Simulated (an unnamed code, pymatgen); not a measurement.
# Powder indexing, worked

Radiation: neutrons of λ = 1.1545 Å. One phase. Its formula is NaCuNiS2. Its calculated density is 4.07 g/cm³.

Calculated pattern (pymatgen): kinematic powder neutron diffraction, constant wavelength, bound coherent scattering lengths of natural elements, Lorentz factor 1/(sin² θ cos θ), nuclear scattering alone, isotropic B of 1.21 Å² (Cu), 1.11 Å² (Ni), 1.35 Å² (S) and 1.27 Å² (Na). Listed are lines of intensity 1 or more between 0° and 50°.

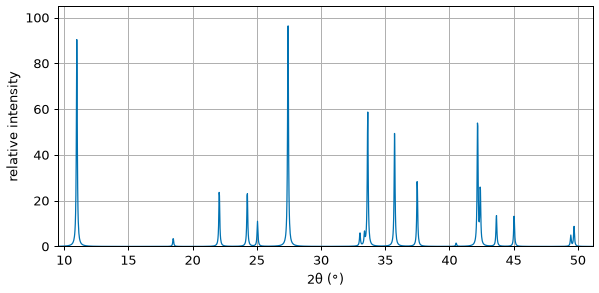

2θ in degrees (relative intensity): 10.989 (91), 18.495 (3.6), 22.082 (25), 24.262 (24), 25.059 (11), 27.435 (100), 33.036 (5.8), 33.388 (5.1), 33.642 (59), 35.734 (50), 37.495 (29), 40.528 (1.4), 42.198 (56), 42.406 (25), 43.663 (14), 45.041 (13), 49.454 (4.8), 49.707 (8.7)

**Task.** Index the lines, give the cell and say what the absences tell of the space group.

A cell with tetragonal axes accounts for every line: 1/d² = (h² + k²)/a² + l²/c². Least squares over the listed lines gives 1/a² = 0.070623 and 1/c² = 0.006879 Å⁻².

```
2θ (°)  1/d² obs  hkl  1/d² calc
10.989   0.02751  002    0.02752
18.495   0.07750  101    0.07750
22.082   0.11007  004    0.11006
24.262   0.13253  103    0.13253
25.059   0.14124  110    0.14125
27.435   0.16876  112    0.16876
33.036   0.24259  105    0.24260
33.388   0.24764  006    0.24764
33.642   0.25131  114    0.25131
35.734   0.28249  200    0.28249
37.495   0.31000  202    0.31001
40.528   0.35999  211    0.35999
42.198   0.38889  116    0.38889
42.406   0.39256  204    0.39255
43.663   0.41502  213    0.41502
45.041   0.44025  008    0.44026
49.454   0.52509  215    0.52509
49.707   0.53014  206    0.53013
```

Cell: a = 3.7629 Å, c = 12.0569 Å; volume 170.7 Å³.

All indices obey h+k+l=2n, so the lattice is body-centred (I). The space group sets no further condition on zones or rows. Absences alone leave I4, I-4, I4/m, I422, I4mm, I-4m2, I-42m and I4/mmm; intensities must choose among them.

Z = ρV/(1.6605 M) = 4.07 × 170.7/(1.6605 × 209.36) = 2.00, so Z = 2.

The pattern was computed from this structure, NaCuNiS2, I-4m2 (no. 119):

```
site  atom    x    y       z
  2d    Cu  1/2    0     1/4
  2c    Ni    0  1/2     1/4
  4e     S    0    0  0.3605
  2a    Na    0    0       0
```

The structure is made up (other elements in a known structure type) and was relaxed with DFT (PBE) in that symmetry; it need not be stable.

Measured cost of the runs behind these results (NaCuNiS2), all on 4 threads of Intel Xeon Platinum 8488C (Sapphire Rapids), shared host:

| program | run | level | atoms | k-mesh | cutoff | wall time |
| --- | --- | --- | --- | --- | --- | --- |
| pymatgen | neutron powder pattern | – | – | – | – | 2 s |
| unnamed code | cell relaxation | PBE, spin-polarised | 5 | 10×10×10 | 420 eV | 1.7 min |

[Logs are printed without paths, hosts, clocks, repeated set-up lines and the standing remarks that a program may print on its own settings, such as how far it seeks lower states.]

[A formula made up here can match a known compound.]
